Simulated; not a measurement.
**Molecular dynamics of CH$_{3}$ClF$_{3}$NW (part 2 of 2)**

Continued. System: CH$_{3}$ClF$_{3}$NW, SMILES C[N]=[W]([F])([F])([F])[Cl]. Method: RKS revPBE/def2-SVP. The geometry comes from this level: PBE0-D4/def2-TZVP.

Geometry of the input (Å):
```
C  0.5142  -1.7114  -0.0647
N  0.0735  -0.3687  -0.0112
W  -0.4361  1.2531  0.0515
F  -2.3025  1.2052  0.1432
F  -0.6901  1.7045  -1.7410
F  -0.5099  1.6212  1.8793
Cl 1.5320  2.4348  -0.0174
H  1.6065  -1.7351  -0.1156
H  0.1887  -2.2494  0.8294
H  0.1067  -2.2053  -0.9507
```

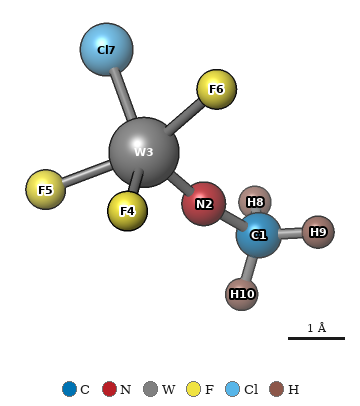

**Figure 1.** The geometry at step 14 of the log (ball-and-stick view, seen at a tilt; atoms are numbered from 1 in the order of the input).

**Trajectory as extended XYZ, continued**
```
10
Properties=species:S:1:pos:R:3:forces:R:3 step=7 time_fs=14.0 energy=-25065.48250 temperature=270.5
C     0.5313   -1.7211   -0.0534    1.0466  -1.0463   0.7414
N     0.0097   -0.4379    0.0078   -0.4944   2.2193  -0.2102
W    -0.4453    1.2503    0.0596   -0.1919  -0.8794  -0.7158
F    -2.3336    1.2546    0.0923   -0.2443  -0.0159   0.3504
F    -0.7387    1.7796   -1.7670    0.2275  -0.3031   0.4767
F    -0.4397    1.5424    1.9258   -0.1927   0.1236   0.0845
Cl    1.5186    2.4455   -0.0782    0.4440   0.1394   0.0382
H     1.6558   -1.6773   -0.1687   -0.4926  -0.1000   0.0743
H     0.2962   -2.2911    0.8903    0.1413   0.1728  -0.3191
H     0.1247   -2.2892   -0.8945   -0.2436  -0.3105  -0.5203
10
Properties=species:S:1:pos:R:3:forces:R:3 step=8 time_fs=16.0 energy=-25065.42953 temperature=227.0
C     0.5325   -1.7213   -0.0518    1.0222  -2.0444   0.7279
N     0.0024   -0.4488    0.0057   -0.5819   2.6960  -0.2077
W    -0.4483    1.2511    0.0605   -0.2789  -1.2179  -0.6024
F    -2.3444    1.2608    0.0841   -0.0011  -0.0139   0.3881
F    -0.7438    1.7888   -1.7686    0.2583  -0.3488   0.6029
F    -0.4315    1.5284    1.9390   -0.2129   0.1027  -0.2139
Cl    1.5167    2.4473   -0.0855    0.3789   0.0975   0.0591
H     1.6667   -1.6980   -0.1680   -0.7217   0.0418   0.0469
H     0.3202   -2.3116    0.9154    0.1498   0.5588  -0.8421
H     0.1227   -2.3256   -0.8971   -0.0126   0.1283   0.0412
10
Properties=species:S:1:pos:R:3:forces:R:3 step=9 time_fs=18.0 energy=-25065.43231 temperature=221.2
C     0.5373   -1.7279   -0.0480    0.3556  -1.9561   0.1766
N    -0.0062   -0.4521    0.0002   -0.4338   2.4787  -0.2100
W    -0.4515    1.2511    0.0612   -0.3612  -1.2486  -0.4913
F    -2.3535    1.2650    0.0758    0.1758  -0.0148   0.4278
F    -0.7481    1.7970   -1.7691    0.2805  -0.3815   0.6851
F    -0.4230    1.5148    1.9512   -0.2338   0.0873  -0.4737
Cl    1.5156    2.4508   -0.0926    0.3025   0.0485   0.0822
H     1.6501   -1.7170   -0.1614   -0.1274   0.1946  -0.0980
H     0.3521   -2.3078    0.9101   -0.0720   0.3831  -0.4474
H     0.1222   -2.3571   -0.8924    0.1139   0.4088   0.3487
10
Properties=species:S:1:pos:R:3:forces:R:3 step=10 time_fs=20.0 energy=-25065.42561 temperature=200.7
C     0.5440   -1.7409   -0.0430   -0.3127  -0.7404  -0.7256
N    -0.0164   -0.4488   -0.0067   -0.0808   1.6734  -0.1964
W    -0.4549    1.2506    0.0616   -0.4501  -1.0098  -0.3372
F    -2.3604    1.2679    0.0685    0.2799  -0.0165   0.4670
F    -0.7517    1.8026   -1.7691    0.2978  -0.4034   0.7325
F    -0.4146    1.5027    1.9636   -0.2573   0.0693  -0.7315
Cl    1.5135    2.4554   -0.0982    0.2386   0.0039   0.1008
H     1.6318   -1.7285   -0.1597    0.6304   0.3092  -0.2454
H     0.3827   -2.2920    0.8846   -0.3910  -0.2306   0.7058
H     0.1268   -2.3714   -0.8771    0.0451   0.3447   0.2300
10
Properties=species:S:1:pos:R:3:forces:R:3 step=11 time_fs=22.0 energy=-25065.40627 temperature=190.2
C     0.5499   -1.7563   -0.0391   -0.0875   0.6217  -0.9895
N    -0.0269   -0.4407   -0.0129    0.3640   0.5146  -0.1790
W    -0.4585    1.2494    0.0620   -0.5280  -0.5197  -0.1714
F    -2.3641    1.2703    0.0614    0.2917  -0.0222   0.5061
F    -0.7547    1.8067   -1.7685    0.3113  -0.4191   0.7487
F    -0.4069    1.4925    1.9748   -0.2811   0.0518  -0.9523
Cl    1.5104    2.4605   -0.1032    0.1949  -0.0344   0.1164
H     1.6404   -1.7271   -0.1731    0.4320   0.3292  -0.2010
H     0.4042   -2.2854    0.8818   -0.5054  -0.5260   1.2667
H     0.1377   -2.3686   -0.8626   -0.1919   0.0041  -0.1447
10
Properties=species:S:1:pos:R:3:forces:R:3 step=12 time_fs=24.0 energy=-25065.40418 temperature=207.6
C     0.5547   -1.7694   -0.0370    0.4592   0.9810   0.0123
N    -0.0364   -0.4300   -0.0200    0.8138  -0.7568  -0.1578
W    -0.4627    1.2478    0.0619   -0.5568   0.1508   0.0139
F    -2.3655    1.2734    0.0550    0.2258  -0.0339   0.5402
F    -0.7559    1.8098   -1.7665    0.3101  -0.4229   0.7122
F    -0.4001    1.4828    1.9841   -0.3020   0.0348  -1.1286
Cl    1.5074    2.4652   -0.1085    0.1541  -0.0732   0.1347
H     1.6698   -1.7209   -0.2003   -0.4813   0.2550   0.0353
H     0.4109   -2.3017    0.9222   -0.2756   0.0880   0.1521
H     0.1427   -2.3657   -0.8581   -0.3473  -0.2230  -0.3144
10
Properties=species:S:1:pos:R:3:forces:R:3 step=13 time_fs=26.0 energy=-25065.34133 temperature=169.6
C     0.5602   -1.7804   -0.0344    0.2056   0.8616   0.3386
N    -0.0451   -0.4212   -0.0292    1.1508  -1.7539  -0.1113
W    -0.4671    1.2462    0.0616   -0.5278   0.7305   0.1845
F    -2.3662    1.2782    0.0493    0.1320  -0.0474   0.5727
F    -0.7564    1.8109   -1.7632    0.3004  -0.4079   0.6300
F    -0.3932    1.4725    1.9910   -0.3218   0.0233  -1.2514
Cl    1.5048    2.4695   -0.1137    0.1144  -0.1085   0.1529
H     1.6832   -1.7083   -0.2235   -0.8651   0.1367   0.2029
H     0.4073   -2.3159    0.9642   -0.0522   0.5849  -0.8510
H     0.1315   -2.3724   -0.8701   -0.1362  -0.0194   0.1321
10
Properties=species:S:1:pos:R:3:forces:R:3 step=14 time_fs=28.0 energy=-25065.31449 temperature=130.1
C     0.5664   -1.7889   -0.0308   -0.8273   0.9645  -0.1020
N    -0.0500   -0.4181   -0.0393    1.2260  -2.0898  -0.0496
W    -0.4708    1.2447    0.0615   -0.4499   0.9301   0.2666
F    -2.3675    1.2826    0.0444    0.0660  -0.0588   0.6006
F    -0.7557    1.8119   -1.7596    0.2835  -0.3864   0.5443
F    -0.3852    1.4621    1.9945   -0.3422   0.0226  -1.2982
Cl    1.5017    2.4723   -0.1186    0.0987  -0.1253   0.1694
H     1.6611   -1.6830   -0.2315   -0.2485   0.0183   0.1438
H     0.4037   -2.3019    0.9776    0.0202   0.5109  -0.9138
H     0.1146   -2.3792   -0.8827    0.1735   0.2138   0.6390
10
Properties=species:S:1:pos:R:3:forces:R:3 step=15 time_fs=30.0 energy=-25065.31854 temperature=140.4
C     0.5706   -1.7943   -0.0267   -1.7762   1.5869  -0.5988
N    -0.0503   -0.4213   -0.0486    1.0546  -1.7468   0.0001
W    -0.4739    1.2435    0.0616   -0.2883   0.6849   0.2393
F    -2.3695    1.2847    0.0411    0.0327  -0.0626   0.6149
F    -0.7525    1.8129   -1.7558    0.2484  -0.3581   0.4574
F    -0.3769    1.4517    1.9932   -0.3594   0.0403  -1.2487
Cl    1.4994    2.4732   -0.1240    0.0907  -0.1306   0.1890
H     1.6264   -1.6560   -0.2341    0.8327  -0.0430  -0.0353
H     0.3989   -2.2622    0.9644   -0.0159  -0.0041  -0.1018
H     0.1030   -2.3760   -0.8658    0.1806   0.0330   0.4839
10
Properties=species:S:1:pos:R:3:forces:R:3 step=16 time_fs=32.0 energy=-25065.32329 temperature=155.1
C     0.5686   -1.7938   -0.0252   -0.9961   2.4538  -0.8708
N    -0.0487   -0.4294   -0.0554    0.7129  -0.9641  -0.0060
W    -0.4770    1.2428    0.0614   -0.0391   0.1431   0.1516
F    -2.3710    1.2859    0.0390   -0.0106  -0.0594   0.6178
F    -0.7469    1.8128   -1.7518    0.1970  -0.3175   0.3433
F    -0.3691    1.4413    1.9874   -0.3701   0.0763  -1.1151
Cl    1.4981    2.4734   -0.1303    0.0814  -0.1352   0.2123
H     1.6279   -1.6236   -0.2366    0.5493  -0.2704   0.0073
H     0.3936   -2.2167    0.9524   -0.0563  -0.5127   0.8348
H     0.0973   -2.3744   -0.8271   -0.0684  -0.4138  -0.1753
10
Properties=species:S:1:pos:R:3:forces:R:3 step=17 time_fs=34.0 energy=-25065.35464 temperature=210.4
C     0.5633   -1.7833   -0.0273    0.0646   2.2208  -0.1015
N    -0.0448   -0.4403   -0.0611    0.2689   0.0385  -0.0774
W    -0.4802    1.2426    0.0607    0.2552  -0.5402   0.0679
F    -2.3722    1.2871    0.0368   -0.0594  -0.0541   0.6162
F    -0.7395    1.8118   -1.7463    0.1323  -0.2594   0.1755
F    -0.3610    1.4303    1.9791   -0.3785   0.1193  -0.9337
Cl    1.4968    2.4733   -0.1361    0.0758  -0.1355   0.2362
H     1.6524   -1.5937   -0.2355   -0.3815  -0.5630   0.1377
H     0.3879   -2.1869    0.9778    0.1366  -0.3415   0.3028
H     0.0925   -2.3983   -0.7938   -0.1140  -0.4848  -0.4236
10
Properties=species:S:1:pos:R:3:forces:R:3 step=18 time_fs=36.0 energy=-25065.35972 temperature=234.6
C     0.5579   -1.7655   -0.0303    0.1322   0.8455   0.6760
N    -0.0395   -0.4522   -0.0671   -0.2319   1.1771  -0.1731
W    -0.4835    1.2425    0.0603    0.5349  -1.2338  -0.1064
F    -2.3745    1.2882    0.0349   -0.0794  -0.0483   0.6128
F    -0.7321    1.8089   -1.7416    0.0682  -0.1957   0.0107
F    -0.3536    1.4180    1.9680   -0.3786   0.1688  -0.6758
Cl    1.4959    2.4736   -0.1415    0.0544  -0.1396   0.2614
H     1.6603   -1.5832   -0.2291   -0.6227  -0.6394   0.1339
H     0.3803   -2.1679    1.0167    0.3633   0.0261  -0.6888
H     0.0870   -2.4462   -0.7713    0.1596   0.0393  -0.0507
10
Properties=species:S:1:pos:R:3:forces:R:3 step=19 time_fs=38.0 energy=-25065.33261 temperature=217.1
C     0.5520   -1.7477   -0.0325   -0.1643  -0.5933   0.9436
N    -0.0356   -0.4621   -0.0734   -0.6970   2.2105  -0.2717
W    -0.4869    1.2419    0.0604    0.7873  -1.7631  -0.3787
F    -2.3761    1.2886    0.0341   -0.1199  -0.0410   0.6046
F    -0.7247    1.8050   -1.7377    0.0044  -0.1364  -0.1366
F    -0.3492    1.4038    1.9548   -0.3612   0.2283  -0.3333
Cl    1.4955    2.4747   -0.1477    0.0215  -0.1492   0.2940
H     1.6450   -1.5945   -0.2207   -0.1813  -0.4949   0.0267
H     0.3801   -2.1506    1.0328    0.4116   0.1536  -0.9889
H     0.0935   -2.4944   -0.7507    0.2988   0.5856   0.2404
10
Properties=species:S:1:pos:R:3:forces:R:3 step=20 time_fs=40.0 energy=-25065.31988 temperature=216.7
C     0.5456   -1.7337   -0.0336   -0.2100  -1.2058   0.9882
N    -0.0363   -0.4671   -0.0785   -0.9765   2.8591  -0.3873
W    -0.4906    1.2408    0.0602    0.9931  -2.0527  -0.5894
F    -2.3765    1.2880    0.0342   -0.2040  -0.0309   0.5955
F    -0.7178    1.8027   -1.7328   -0.0614  -0.0752  -0.3092
F    -0.3455    1.3881    1.9427   -0.3389   0.2912   0.0056
Cl    1.4944    2.4755   -0.1539    0.0002  -0.1547   0.3288
H     1.6209   -1.6256   -0.2133    0.5833  -0.1803  -0.1238
H     0.3968   -2.1294    1.0178    0.2522   0.0053  -0.4785
H     0.1259   -2.5182   -0.7201   -0.0380   0.5440  -0.0299
```

**Key numbers**

```json
{"quantity": "outcome", "value": "finished"}
{"quantity": "mean temperature over the second half", "value": "188 K"}
{"quantity": "trajectory", "value": "20 steps, 40 fs"}
{"quantity": "ensemble", "value": "nvt_langevin"}
{"quantity": "temperature in the input", "value": "300 K"}
{"quantity": "time step", "value": "2 fs"}
{"quantity": "potential energy (last step)", "value": "−25065.3200 eV"}
{"quantity": "SCF solution under orbital rotations (last step)", "value": "stable"}
{"quantity": "largest force (length of the vector) (last step)", "value": "3.046 eV/Å"}
{"quantity": "dipole moment (last step)", "value": "3.46 D"}
{"quantity": "wall time", "value": "44 s (CPU time 2.8 min)"}
{"quantity": "peak memory", "value": "0.57 GiB"}
```

So short a trajectory is not equilibrated. The logged temperature at the start can lie below the typed one, since it is counted over all degrees of freedom. The mean temperature stays far from the 300 K of the thermostat over the second half: the run isn't equilibrated.

Hardware: 4 threads of Arm Neoverse V1. The host was shared, and the program was a development build.
